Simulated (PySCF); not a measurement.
C₃H₁₂OSi₂ (SMILES CC[SiH2]CO[SiH3])

```xyz
18

C    -2.6236    1.0829   -0.3609
C    -1.4777    0.1611    0.0445
Si   -0.3807   -0.3651   -1.4148
C     1.0317   -1.4770   -0.7570
O     1.6910   -0.9438    0.3641
Si    2.7261    0.2863    0.4870
H    -3.2224    1.3624    0.5042
H    -2.2419    1.9919   -0.8195
H    -3.2737    0.5914   -1.0807
H    -0.8618    0.6658    0.7923
H    -1.8913   -0.7222    0.5367
H    -1.1185   -1.1654   -2.4018
H     0.1997    0.8055   -2.0846
H     0.6375   -2.4497   -0.4465
H     1.7583   -1.6693   -1.5533
H     3.0450    0.1745    1.9014
H     2.1048    1.5702    0.1373
H     3.8888    0.1067   -0.3894
```

Geometry: GFN2-xTB.

These are results of CAM-B3LYP/def2-SVPD, SCF density, gas phase in PySCF 2.14.0, not measurements.

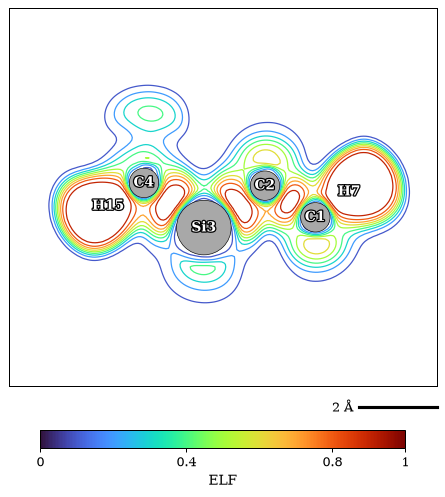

Figure 1. ELF on the plane of atoms C2, Si3 and C4. Grey discs cover the atomic cores.

What does the map show?

The plane passes through C, Si and H nuclei.
C–C (1.53 Å): the ELF peaks at about 0.95 between the atoms; localised, covalent bonding.
C–Si (1.90 Å): the ELF peaks at about 0.95 between the atoms (localised, covalent bonding).
C–H (1.09 Å): the ELF climbs to about 1 towards the hydrogen, as it does in any bond to H; a covalent bond by its length.

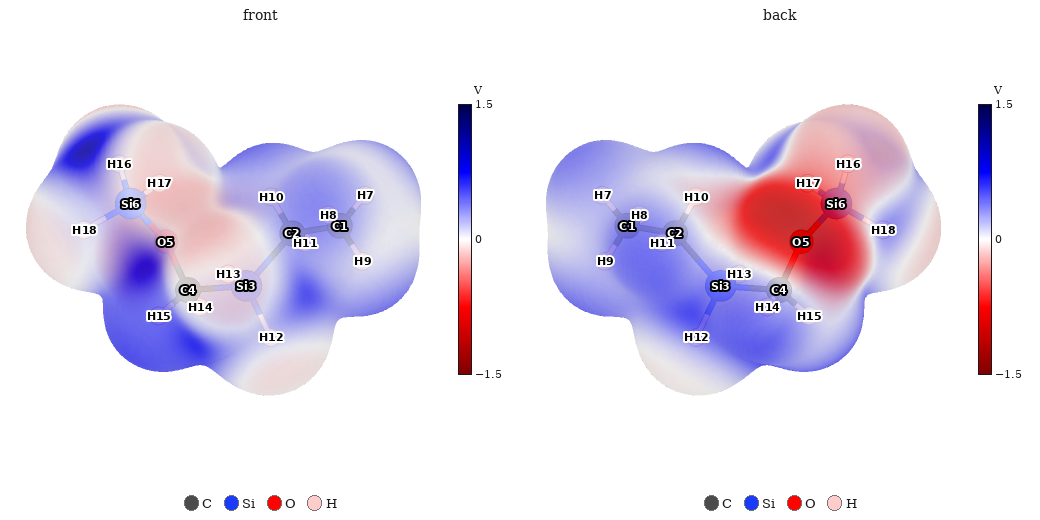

Figure 2. The molecular electrostatic potential painted on the density surface at 0.001 e/bohr³, seen from the front and from behind; red is negative and blue positive.

Describe the electrostatic potential map.

The most negative region (about −1.0 V) lies over O5, the most positive (about +0.9 V) over Si6. O5 is a likely acceptor of a hydrogen bond.

The TDDFT CAM-B3LYP/def2-SVPD run behind this (18 atoms in its input) took 56 s of wall time on one thread of Arm Neoverse V1, with a peak memory of 0.97 GiB. The host was shared with other jobs, which can slow a run.
